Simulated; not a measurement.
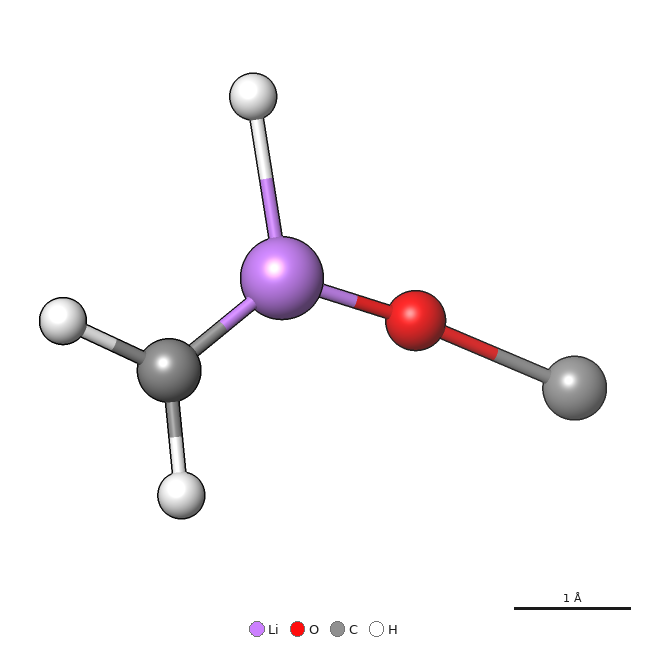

The picture shows the input geometry.

Input:

```yaml
crystal:
  periodic: [false, false, false]
  atoms:
    - {symbol: Li, position_ang: [0.394964, 0.051484, 0.252263]}
    - {symbol: O, position_ang: [0.132882, -1.213784, 0.446296]}
    - {symbol: C, position_ang: [-0.301811, -2.745535, 0.601477]}
    - {symbol: C, position_ang: [-0.314878, 0.918953, -0.482891]}
    - {symbol: H, position_ang: [1.702011, 0.592634, 0.978130]}
    - {symbol: H, position_ang: [0.007332, 1.948475, -0.566969]}
    - {symbol: H, position_ang: [-1.216585, 0.614998, -1.003999]}
basis:
  gaussian: {orbitals: def2-SVP}
hamiltonian: {xc: pbe, dispersion: d4}
relax: {f_tol: 0.03, max_steps: 250}
```

It was started with:

```sh
dft run in.yaml --threads 2 --pin off --events-out ev --progress --plain --max-ram 4352MiB
```

Result (its end):

```
mean field -4364.18295262 eV, -160.3807653593 hartree, gradient 1.3e-5 eV, S^2 0.000000; 5 other end points of the search recorded, 0 dependent functions left out
the calculation of the forces begins
reference -4364.18299468 eV, -160.3807669049 hartree; 13, 13 occupied and 53, 53 virtual orbitals, 769 factors
Total energy: -4364.24458604 eV, -160.3830303456 hartree
Atom 0 at    -0.115227    -0.273315     0.758425 Å, force    -0.000771    -0.000400     0.000661 eV/Å
Atom 1 at    -0.199598    -2.283151     0.989566 Å, force    -0.000945    -0.013432     0.000117 eV/Å
Atom 2 at    -0.233150    -3.433054     1.040195 Å, force     0.000991     0.013863    -0.000315 eV/Å
Atom 3 at     0.187468     1.280090    -0.443150 Å, force    -0.000708     0.002007    -0.001015 eV/Å
Atom 4 at     1.268218     1.486667    -0.630513 Å, force     0.000541    -0.000374    -0.001055 eV/Å
Atom 5 at    -0.232060     2.231843    -0.037294 Å, force    -0.000136    -0.002396    -0.000403 eV/Å
Atom 6 at    -0.271737     1.158146    -1.452923 Å, force     0.001029     0.000733     0.002010 eV/Å
Dipole moment:    -0.160094    -0.826326     0.638790 e Å
```

Run time: the run behind this (7 atoms in its input) took 32 s (wall time) on 2 threads of Arm Neoverse V2. The host was shared with other jobs. The program was a development build.
